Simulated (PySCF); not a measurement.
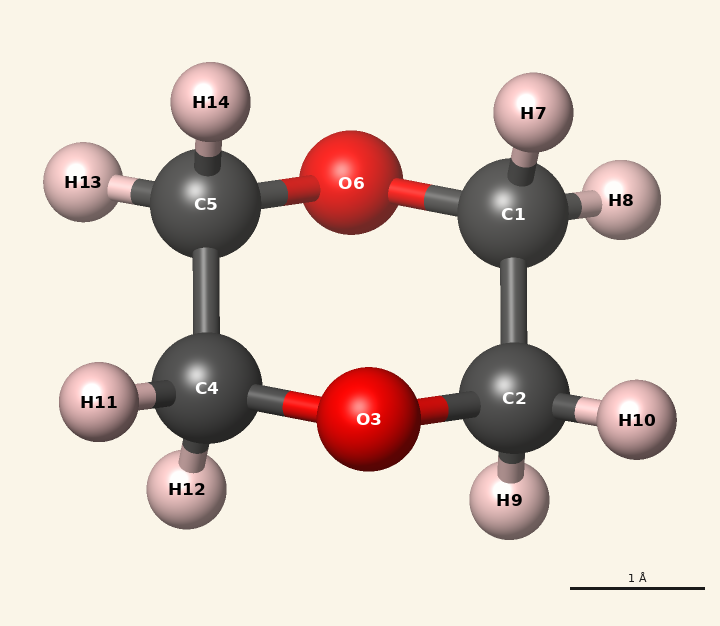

The view is orthographic, and the bar gives the scale. Computed geometry: PBE0-D3(BJ)/def2-SVP optimisation. No frequency run is at hand to confirm it as a minimum.

Write Cartesian coordinates in Å in the frame of the picture: x to the right, y up, z towards the viewer, origin at the mean of the atomic positions.

```xyz
14
C4H8O2
C    1.15   0.65  -0.41
C    1.16  -0.73   0.21
O    0.07  -0.89   1.08
C   -1.15  -0.65   0.41
C   -1.16   0.73  -0.21
O   -0.07   0.89  -1.08
H    1.30   1.41   0.38
H    1.96   0.76  -1.15
H    1.12  -1.49  -0.59
H    2.07  -0.89   0.80
H   -1.96  -0.76   1.15
H   -1.30  -1.41  -0.38
H   -2.07   0.89  -0.80
H   -1.12   1.49   0.59
```

Time and hardware: the PBE0-D3(BJ)/def2-SVP geometry optimisation behind this (14 atoms in its input) needed 25 s of wall time on one thread (processor not recorded).
